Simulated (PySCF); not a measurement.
## Electronic structure of C6H21N3OSi2 ((NMe2)3Si-O-SiH3) in real space

```xyz
33

Si   -0.1047    0.0301    0.2209
N     0.1580    0.9461   -1.2201
C     1.4057    1.6275   -1.4513
C    -0.8906    1.2940   -2.1413
N    -1.6782   -0.6680    0.2475
C    -1.9477   -1.9217   -0.4034
C    -2.8346   -0.0020    0.7852
N     1.1738   -1.1209    0.3359
C     1.8564   -1.6869   -0.7969
C     1.5023   -1.7348    1.5971
O    -0.0477    0.9836    1.5919
Si    0.8321    2.2482    2.1925
H     2.1654    1.2981   -0.7256
H     1.3080    2.7282   -1.3616
H     1.8055    1.4175   -2.4626
H    -1.1364    2.3747   -2.1134
H    -1.8061    0.7346   -1.9023
H    -0.6098    1.0524   -3.1851
H    -1.0082   -2.4035   -0.7132
H    -2.5820   -1.8086   -1.3065
H    -2.4704   -2.6238    0.2748
H    -3.5619    0.2896   -0.0002
H    -3.3738   -0.6514    1.5015
H    -2.5328    0.9056    1.3256
H     2.9541   -1.5567   -0.7219
H     1.5209   -1.2015   -1.7242
H     1.6665   -2.7749   -0.8954
H     2.5828   -1.6460    1.8223
H     1.2515   -2.8143    1.6150
H     0.9520   -1.2489    2.4154
H     0.5218    3.5122    1.4558
H     2.3003    1.9821    2.0767
H     0.4834    2.4278    3.6315
```

Geometry: PBE0-D3(BJ)/def2-SVP.

Theory: PySCF 2.14.0, CAM-B3LYP/def2-SVPD, SCF density, gas phase.

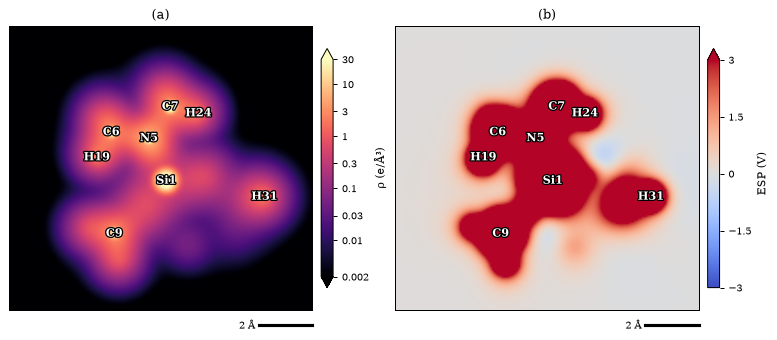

Figure 1. (a) electron density; (b) molecular electrostatic potential on the plane of atoms Si1, N5 and C7.

Question: What do the fields say about this system?

Answer: The section cuts through Si, N, C and H sites. C–N (1.44 Å): ρ at the midpoint is about 2 e/Å³. Si–N (1.72 Å): ρ is about 1.1 e/Å³ halfway. C–H (1.10 Å): ρ is about 2 e/Å³ halfway. In this plane, outside the dense part of the molecule, the potential is most negative (−0.5 V) near O11, which lies off the plane.

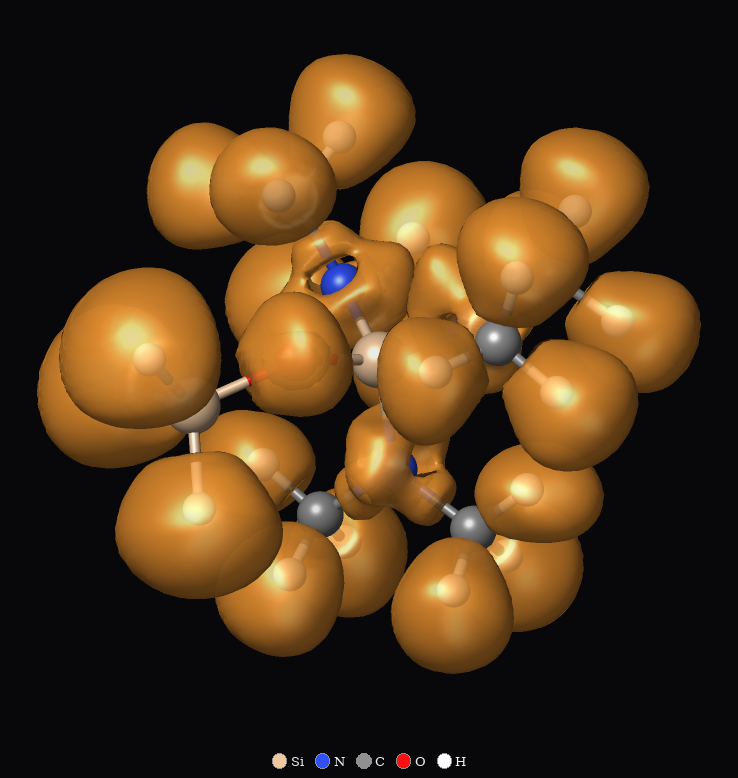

Figure 2. Isosurface of the electron localisation function at 0.75 (orange), seen at a tilt. Only the valence region is drawn (cores and ρ < 0.01 e/Å³ removed).

Question: What do the ELF domains correspond to?

Answer: The ELF exceeds this value in 21 regions around hydrogen nuclei, three regions on N in which the atom's valence shell and bonds are merged and one region on O in which the atom's valence shell and bonds are merged.


C–N (1.44 Å): the ELF peaks at about 0.95 between the atoms: a covalent bond. Si–O (1.65 Å): the ELF peaks at about 0.85 between the atoms: a polar covalent bond.

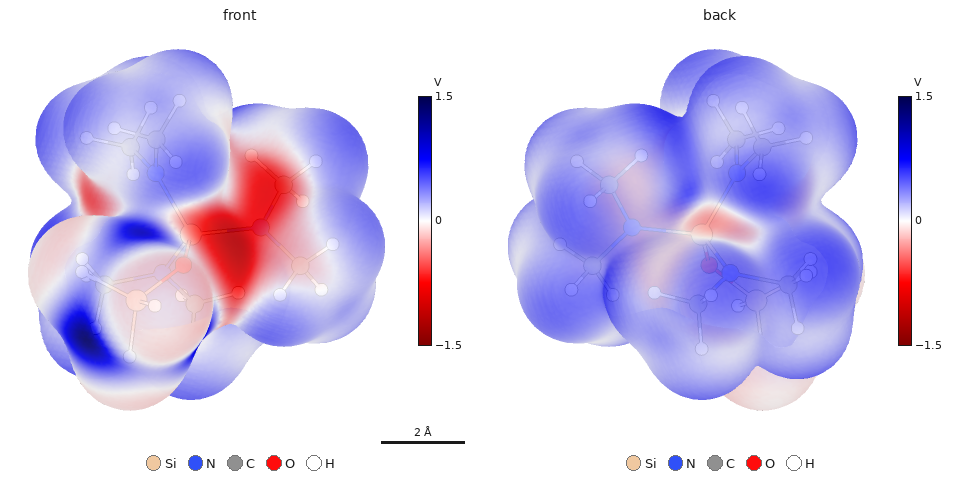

Figure 3. The electrostatic potential painted on the density surface at 0.002 e/bohr³, seen from the front and from behind; red is negative and blue positive.

Question: Describe the electrostatic potential map.

Answer: The most negative region (about −1.0 V) lies over O11, the most positive (about +1.1 V) over Si12.

Question: What dipole moment does the calculation give?

Answer: Its dipole moment is 1.03 D.

Timing: the TDDFT CAM-B3LYP/def2-SVPD run behind this (33 atoms in its input) needed 2.4 min of wall time on 2 threads of AMD EPYC 9R45, with a peak memory of 3.7 GiB. The host was shared, so the time is rough.
